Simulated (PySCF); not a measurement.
**methyl phenyl sulfoxide (C₇H₈OS): a tour of settings**

Which settings matter for methyl phenyl sulfoxide (C₇H₈OS) (`C[S@](=O)c1ccccc1`), and how do bad ones show?

Programs: PySCF 2.14.0, with density-fitted response routines of our own. Each step states its level of theory. These are calculated values for one molecule in the gas phase, unless marked as measured. Atoms are numbered from 0 throughout.

## Step 1: The molecule as given

17 atoms, charge 0, multiplicity 1; geometry from: GFN2-xTB.

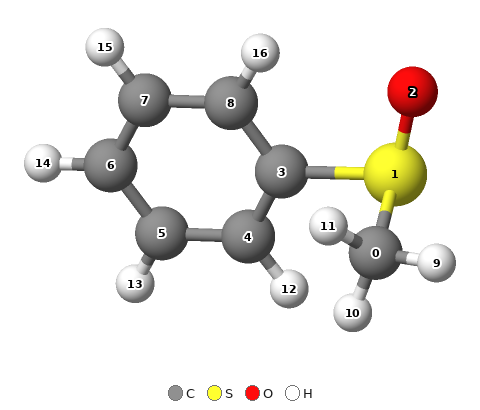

The starting geometry (carbon grey, sulfur yellow, oxygen red, hydrogen white), atoms numbered; sticks join atoms by distance.

## Step 2: Nuclear shieldings: KT2/pcSseg-1

The job: settings as JSON, then the geometry in Å.

```
{"job": {"kind": "nmr", "xc": "KT2", "basis": "pcSseg-1", "pop": false}, "charge": 0, "multiplicity": 1}
C      2.613481     0.142677     0.426084
S      1.805283     0.487912    -1.206744
O      1.833689     1.941454    -1.365132
C      0.137988     0.085272    -0.581709
C     -0.260179    -1.236451    -0.485632
C     -1.528942    -1.527624    -0.014467
C     -2.385981    -0.500207     0.348806
C     -1.982064     0.820281     0.237024
C     -0.715137     1.115209    -0.236452
H      3.667940     0.378315     0.325271
H      2.480010    -0.906270     0.662428
H      2.162414     0.773091     1.184332
H      0.415785    -2.027151    -0.776854
H     -1.851134    -2.555204     0.065878
H     -3.375016    -0.731352     0.715705
H     -2.653664     1.618666     0.515002
H     -0.371470     2.133411    -0.348627
```

Level: GIAO KT2/pcSseg-1 NMR shielding, non-relativistic, gas phase.

Launch:

```bash
$ OMP_NUM_THREADS=1 python probes_run.py task.json out
```

This one command runs all jobs of the session in turn.

The program printed:

```text
coarse grid: 15272 points
cycle   1  E = -753.6519713044  dE =  1.552e+00  |g| = 1.048e+00  |ddm| = 4.310e+00
cycle   2  E = -751.1137449875  dE =  2.538e+00  |g| = 3.245e+00  |ddm| = 8.950e+00
cycle   3  E = -753.7968109922  dE = -2.683e+00  |g| = 5.507e-01  |ddm| = 8.588e+00
cycle   4  E = -753.8614179114  dE = -6.461e-02  |g| = 2.995e-01  |ddm| = 1.220e+00
cycle   5  E = -753.8814788473  dE = -2.006e-02  |g| = 1.031e-01  |ddm| = 4.357e-01
cycle   6  E = -753.8838065345  dE = -2.328e-03  |g| = 4.524e-02  |ddm| = 1.444e-01
cycle   7  E = -753.8843660501  dE = -5.595e-04  |g| = 1.336e-02  |ddm| = 6.190e-02
cycle   8  E = -753.8844123185  dE = -4.627e-05  |g| = 3.500e-03  |ddm| = 2.368e-02
cycle   9  E = -753.8844142309  dE = -1.912e-06  |g| = 1.912e-03  |ddm| = 5.884e-03
final grid: 144392 points
cycle  10  E = -753.9528973390  dE = -2.301e-04  |g| = 2.188e-02  |ddm| = 1.447e-01
cycle  11  E = -753.9526652932  dE =  2.320e-04  |g| = 3.799e-02  |ddm| = 6.286e-02
cycle  12  E = -753.9529786601  dE = -3.134e-04  |g| = 8.396e-03  |ddm| = 5.152e-02
cycle  13  E = -753.9529950641  dE = -1.640e-05  |g| = 2.404e-03  |ddm| = 1.481e-02
cycle  14  E = -753.9529963563  dE = -1.292e-06  |g| = 8.509e-04  |ddm| = 4.122e-03
cycle  15  E = -753.9529965363  dE = -1.799e-07  |g| = 2.171e-04  |ddm| = 1.202e-03
cycle  16  E = -753.9529965491  dE = -1.288e-08  |g| = 4.743e-05  |ddm| = 3.259e-04
cycle  17  E = -753.9529965497  dE = -5.264e-10  |g| = 1.522e-05  |ddm| = 6.904e-05
converged SCF energy = -753.9529965497

GIAO shielding tensors (ppm)
atom      isotropic    diamagn.    paramagn.     s11        s22        s33       span
  0 C      132.276     254.738    -122.462     97.710    120.165    178.952     81.242
  1 S      209.981    1055.404    -845.423     59.684    109.260    461.000    401.316
  2 O      276.154     397.654    -121.500     73.949    300.032    454.481    380.531
  3 C       34.228     267.800    -233.571    -31.487      1.875    132.297    163.783
  4 C       67.747     252.575    -184.828    -25.350     54.892    173.701    199.051
  5 C       62.986     253.798    -190.812    -35.320     50.586    173.694    209.014
  6 C       60.997     253.884    -192.887    -38.873     48.198    173.666    212.539
  7 C       60.524     254.156    -193.632    -39.765     47.490    173.847    213.612
  8 C       70.051     250.153    -180.102    -30.986     42.499    198.640    229.626
  9 H       29.033      28.622       0.411     25.879     26.594     34.627      8.749
 10 H       29.792      31.949      -2.157     25.753     29.092     34.531      8.778
 11 H       29.463      32.266      -2.803     26.559     29.073     32.756      6.198
 12 H       24.577      32.719      -8.142     20.904     24.057     28.770      7.866
 13 H       24.304      30.329      -6.025     20.762     25.344     26.806      6.044
 14 H       24.239      29.797      -5.558     20.859     25.325     26.532      5.673
 15 H       23.936      30.548      -6.612     20.292     24.847     26.670      6.377
 16 H       23.593      33.304      -9.711     19.279     22.781     28.718      9.439
```

Run time: 47 s. Hardware: 1 thread of Arm Neoverse V1, shared host; peak memory 0.71 GiB.

The references, computed at this level on geometries of the same kind, shield at (ppm): 1H TMS 31.62, 13C TMS 185.6, 17O H2O 332.3. Their shielding less the atom's gives the shift. The references are single molecules in the gas phase, so shifts against H2O, NH3, PH3, H3PO4 or CFCl3 are not on the usual liquid scales and can be off by tens of ppm. Atoms listed in one row are averaged.

| atoms | environment | σ (ppm) | δ (ppm) |
| --- | --- | --- | --- |
| C3 | aromatic carbon bearing sulfur | 34.2 | 151.4 |
| C6 | aromatic CH | 61.0 | 124.6 |
| C5, C7 | aromatic CH | 61.8 | 123.8 |
| C4, C8 | aromatic CH | 68.9 | 116.7 |
| C0 | methyl carbon bonded to S | 132.3 | 53.3 |
| H12, H16 | hydrogen on an aromatic CH | 24.08 | 7.54 |
| H13, H15 | hydrogen on an aromatic CH | 24.12 | 7.50 |
| H14 | hydrogen on an aromatic CH | 24.24 | 7.38 |
| H9, H10, H11 | hydrogen on a methyl carbon bonded to S | 29.43 | 2.19 |
| S1 | sulfoxide sulfur | 210 | – |
| O2 | S=O oxygen | 276.2 | 56.2 |

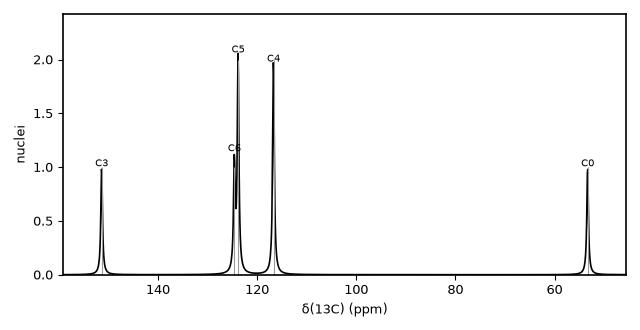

13C lines at the computed shifts, without couplings. Lines are broadened to a width of 0.39 ppm (Lorentzian).

Ring of atoms C3, C4, C5, C6, C7, C8: NICS(0) -8.6, NICS(1) -11.1, NICS(1)zz -27.7 ppm (means of both faces).

## Step 3: Spin-spin couplings: PBE/6-31G-J

The job: settings as JSON, then the geometry in Å.

```
{"job": {"kind": "j", "xc": "PBE", "basis": "6-31G-J", "scf": {"max_cycle": 76}}, "charge": 0, "multiplicity": 1}
C      1.382531     0.075476     0.225398
S      0.954995     0.258105    -0.638368
O      0.970021     1.027029    -0.722155
C      0.072996     0.045109    -0.307724
C     -0.137635    -0.654083    -0.256899
C     -0.808810    -0.808113    -0.007653
C     -1.262184    -0.264610     0.184518
C     -1.048512     0.433929     0.125386
C     -0.378307     0.589946    -0.125083
H      1.940340     0.200129     0.172068
H      1.311925    -0.479417     0.350424
H      1.143917     0.408965     0.626512
H      0.219950    -1.072363    -0.410956
H     -0.979250    -1.351703     0.034849
H     -1.785383    -0.386885     0.378608
H     -1.403788     0.856274     0.272436
H     -0.196508     1.128574    -0.184424
```

Level: PBE/6-31G-J.

The program printed:

```text
KeyError: 'Element s (Z=16) not found in basis 6-31G-J version 0'
```

Run time: 0.01 s. Hardware: 1 thread of Arm Neoverse V1, shared host.

**What went wrong.** The basis 6-31G-J has no functions for an element of the molecule, so the input was refused before any integral. Besides, the coordinates were scaled in this input. The remedy is to choose a basis that covers all elements, and undo the other change.

## Step 4: Spin-spin couplings: OPBE/6-311G**

The job: settings as JSON, then the geometry in Å.

```
{"job": {"kind": "j", "xc": "OPBE", "basis": "6-311G**"}, "charge": 0, "multiplicity": 1}
C      2.613481     0.142677     0.426084
S      1.805283     0.487912    -1.206744
O      1.833689     1.941454    -1.365132
C      0.137988     0.085272    -0.581709
C     -0.260179    -1.236451    -0.485632
C     -1.528942    -1.527624    -0.014467
C     -2.385981    -0.500207     0.348806
C     -1.982064     0.820281     0.237024
C     -0.715137     1.115209    -0.236452
H      3.667940     0.378315     0.325271
H      2.480010    -0.906270     0.662428
H      2.162414     0.773091     1.184332
H      0.415785    -2.027151    -0.776854
H     -1.851134    -2.555204     0.065878
H     -3.375016    -0.731352     0.715705
H     -2.653664     1.618666     0.515002
H     -0.371470     2.133411    -0.348627
```

With the program's defaults for keys left out, this is: OPBE/6-311G** indirect spin-spin coupling, non-relativistic, gas phase.

The program printed:

```text
coarse grid: 15272 points
cycle   1  E = -744.6306586090  dE =  1.480e+00  |g| = 1.026e+00  |ddm| = 3.926e+00
cycle   2  E = -742.3635954467  dE =  2.267e+00  |g| = 3.177e+00  |ddm| = 6.565e+00
cycle   3  E = -744.7590268279  dE = -2.395e+00  |g| = 5.772e-01  |ddm| = 6.180e+00
cycle   4  E = -744.8333631921  dE = -7.434e-02  |g| = 2.611e-01  |ddm| = 9.330e-01
cycle   5  E = -744.8473492624  dE = -1.399e-02  |g| = 1.063e-01  |ddm| = 3.177e-01
cycle   6  E = -744.8499242952  dE = -2.575e-03  |g| = 4.180e-02  |ddm| = 1.187e-01
cycle   7  E = -744.8503934387  dE = -4.691e-04  |g| = 1.249e-02  |ddm| = 5.019e-02
cycle   8  E = -744.8504322635  dE = -3.882e-05  |g| = 3.507e-03  |ddm| = 1.691e-02
cycle   9  E = -744.8504339332  dE = -1.670e-06  |g| = 2.061e-03  |ddm| = 4.874e-03
final grid: 144392 points
cycle  10  E = -744.8381278260  dE = -2.068e-04  |g| = 2.329e-02  |ddm| = 1.008e-01
cycle  11  E = -744.8374790033  dE =  6.488e-04  |g| = 5.811e-02  |ddm| = 1.033e-01
cycle  12  E = -744.8382287743  dE = -7.498e-04  |g| = 9.498e-03  |ddm| = 8.257e-02
cycle  13  E = -744.8382478080  dE = -1.903e-05  |g| = 1.659e-03  |ddm| = 1.086e-02
cycle  14  E = -744.8382481273  dE = -3.193e-07  |g| = 1.371e-03  |ddm| = 2.805e-03
cycle  15  E = -744.8382486589  dE = -5.317e-07  |g| = 1.962e-04  |ddm| = 1.391e-03
cycle  16  E = -744.8382486684  dE = -9.438e-09  |g| = 5.798e-05  |ddm| = 2.468e-04
cycle  17  E = -744.8382486690  dE = -6.282e-10  |g| = 3.593e-05  |ddm| = 8.340e-05
cycle  18  E = -744.8382486694  dE = -3.522e-10  |g| = 8.497e-06  |ddm| = 3.918e-05
converged SCF energy = -744.8382486694

Indirect spin-spin couplings (Hz)
  i      j    bonds     total        FC       PSO       DSO        SD
  0 C    9 H    1    115.134   113.579     0.786     0.770         -
  0 C   10 H    1    112.025   110.423     0.788     0.814         -
  0 C   11 H    1    120.823   119.393     0.599     0.832         -
  0 C   12 H    4     -0.511    -0.550    -0.077     0.116         -
  0 C   13 H    5      0.163     0.186     0.124    -0.147         -
  0 C   14 H    6     -0.710    -0.677     0.155    -0.189         -
  0 C   16 H    4     -0.748    -0.708     0.008    -0.048         -
  1 S    9 H    2      3.866     3.884    -0.014    -0.004         -
  1 S   10 H    2      3.758     3.656     0.098     0.004         -
  1 S   11 H    2      1.430     1.453    -0.015    -0.008         -
  1 S   12 H    3      1.142     1.119    -0.041     0.063         -
  1 S   13 H    4      0.385     0.376     0.073    -0.064         -
  1 S   16 H    3      0.712     0.711    -0.023     0.024         -
  2 O    9 H    3     -0.345    -0.009    -0.402     0.066         -
  2 O   10 H    3     -0.421    -0.932     0.161     0.350         -
  2 O   11 H    3     -0.849    -0.684    -0.159    -0.006         -
  2 O   12 H    4      0.451     0.113     0.090     0.249         -
  2 O   16 H    4     -0.329    -0.280     0.263    -0.313         -
  3 C    9 H    3      6.070     6.215     0.197    -0.342         -
  3 C   10 H    3      0.025    -0.041    -0.211     0.277         -
  3 C   11 H    3      3.655     3.518    -0.212     0.350         -
  3 C   12 H    2     -1.511    -0.471    -0.949    -0.091         -
  3 C   13 H    3      7.040     7.156     0.285    -0.400         -
  3 C   14 H    4     -1.307    -1.288     0.335    -0.354         -
  3 C   15 H    3      7.232     7.321     0.310    -0.399         -
  3 C   16 H    2     -3.378    -2.332    -1.007    -0.039         -
  4 C   10 H    4      0.714     0.616    -0.259     0.356         -
  4 C   12 H    1    128.327   127.003     0.250     1.074         -
  4 C   13 H    2      0.683     1.819    -0.853    -0.283         -
  4 C   14 H    3      6.928     7.105     0.299    -0.476         -
  4 C   15 H    4     -1.009    -0.949     0.354    -0.414         -
  4 C   16 H    3      5.339     5.485     0.299    -0.445         -
  5 C    9 H    5     -0.214    -0.154     0.179    -0.240         -
  5 C   12 H    2     -0.259     0.890    -0.866    -0.283         -
  5 C   13 H    1    130.426   129.224     0.278     0.925         -
  5 C   14 H    2      0.641     1.794    -0.829    -0.324         -
  5 C   15 H    3      6.539     6.723     0.312    -0.496         -
  5 C   16 H    4     -0.789    -0.769     0.384    -0.404         -
  6 C   12 H    3      6.053     6.235     0.289    -0.472         -
  6 C   13 H    2      0.394     1.551    -0.829    -0.329         -
  6 C   14 H    1    129.085   127.883     0.290     0.912         -
  6 C   15 H    2      0.578     1.749    -0.840    -0.331         -
  6 C   16 H    3      6.747     6.917     0.289    -0.459         -
  7 C   12 H    4     -0.920    -0.874     0.368    -0.414         -
  7 C   13 H    3      6.669     6.850     0.315    -0.496         -
  7 C   14 H    2      0.355     1.530    -0.850    -0.326         -
  7 C   15 H    1    132.155   131.003     0.226     0.926         -
  7 C   16 H    2      0.018     1.085    -0.795    -0.272         -
  8 C    9 H    4      0.326     0.387     0.209    -0.270         -
  8 C   12 H    3      4.867     5.031     0.289    -0.453         -
  8 C   13 H    4     -0.996    -0.928     0.342    -0.410         -
  8 C   14 H    3      6.653     6.827     0.297    -0.471         -
  8 C   15 H    2      1.548     2.682    -0.864    -0.270         -
  8 C   16 H    1    133.918   132.794     0.005     1.119         -
  9 H   10 H    2    -12.303   -12.382     2.517    -2.438         -
  9 H   11 H    2    -10.781   -10.882     2.422    -2.321         -
  9 H   12 H    5     -0.316    -0.154     0.508    -0.670         -
  9 H   14 H    7     -0.347    -0.157     0.734    -0.924         -
  9 H   16 H    5     -0.261     0.009     0.610    -0.881         -
 10 H   11 H    2    -11.823   -11.909     2.386    -2.299         -
 10 H   12 H    5      0.529     0.084    -1.448     1.893         -
 10 H   15 H    6     -0.175    -0.016     0.654    -0.813         -
 10 H   16 H    5     -0.219     0.039     0.725    -0.983         -
 11 H   16 H    5      0.320     0.111    -0.744     0.952         -
 12 H   13 H    3      6.486     6.634     0.104    -0.252         -
 12 H   14 H    4      0.443     0.737     1.485    -1.779         -
 12 H   15 H    5      0.354     0.659     1.499    -1.804         -
 12 H   16 H    4      1.165     1.522     1.501    -1.858         -
 13 H   14 H    3      6.081     6.293     0.181    -0.392         -
 13 H   15 H    4      0.589     0.912     1.522    -1.844         -
 13 H   16 H    5      0.272     0.562     1.488    -1.777         -
 14 H   15 H    3      6.041     6.256     0.184    -0.399         -
 14 H   16 H    4      0.642     0.920     1.465    -1.743         -
 15 H   16 H    3      6.834     6.939     0.112    -0.217         -
```

Run time: 52 s. Hardware: 1 thread of Arm Neoverse V1, shared host; peak memory 0.74 GiB.

The basis is not made for couplings: without tight functions at the nuclei these values are rough.

Couplings of 1 Hz or more over one to four bonds, nine at most for each number, with means over like pairs (isotopes 13C, 1H, 17O, 33S):

| pair | bonds | J (Hz) | Fermi contact (Hz) | dihedral (°) |
| --- | --- | --- | --- | --- |
| C5–H13 | 1 | 131.3 | 130.1 | – |
| C4–H12 | 1 | 131.1 | 129.9 | – |
| C6–H14 | 1 | 129.1 | 127.9 | – |
| C0–H9 | 1 | 116.0 | 114.5 | – |
| H9–H10 | 2 | -11.6 | -11.7 | – |
| S1–H9 | 2 | 3.0 | 3.0 | – |
| C3–H12 | 2 | -2.4 | -1.4 | – |
| C4–H13 | 2 | 1.1 | 2.3 | – |
| C3–H13 | 3 | 7.1 | 7.2 | -180 |
| C4–H14 | 3 | 6.8 | 7.0 | 180 |
| H12–H13 | 3 | 6.7 | 6.8 | 0 |
| C5–H15 | 3 | 6.6 | 6.8 | 180 |
| C6–H12 | 3 | 6.4 | 6.6 | -180 |
| H13–H14 | 3 | 6.1 | 6.3 | 0 |
| C4–H16 | 3 | 5.1 | 5.3 | -179 |
| C3–H9 | 3 | 3.2 | 3.2 | – |
| C3–H14 | 4 | -1.3 | -1.3 | – |
| H12–H16 | 4 | 1.2 | 1.5 | – |
| C4–H15 | 4 | -1.0 | -0.9 | – |

Means hide unlike values in this fixed geometry: C3–H9 from 0.0 to 6.1 Hz. They hold only if the pairs exchange fast.

The spin-dipole term was not solved, so all couplings lack that part.

The response was solved for the nuclei of H alone, so couplings that need other nuclei can be missing.

Quadrupole couplings from the field gradients of the same density:

| atom | isotope | eQq/h (MHz) | η |
| --- | --- | --- | --- |
| S1 | 33S | 28.9 | 0.10 |
| O2 | 17O | -9.786 | 0.34 |

Joined with the shifts from before (KT2/pcSseg-1, unscaled), the couplings predict the line list below for 300 MHz.

1H NMR δ 7.54 (m, 2H), 7.50 (m, 2H), 7.38 (m, 1H), 2.19 (s, 3H).

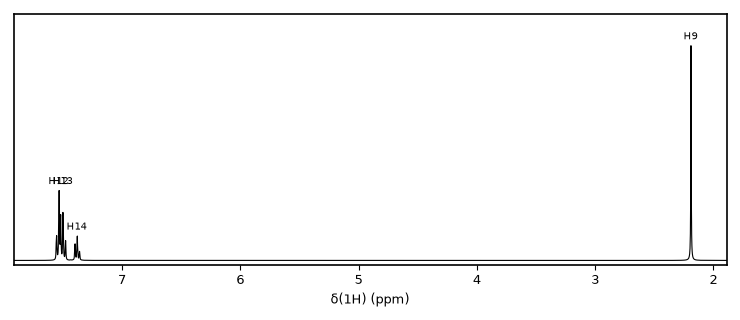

Simulated proton spectrum at 300 MHz, by exact diagonalisation of each spin system; lines 1.2 Hz wide, exchangeable protons uncoupled.

(Part 1 of 2 ends here.)
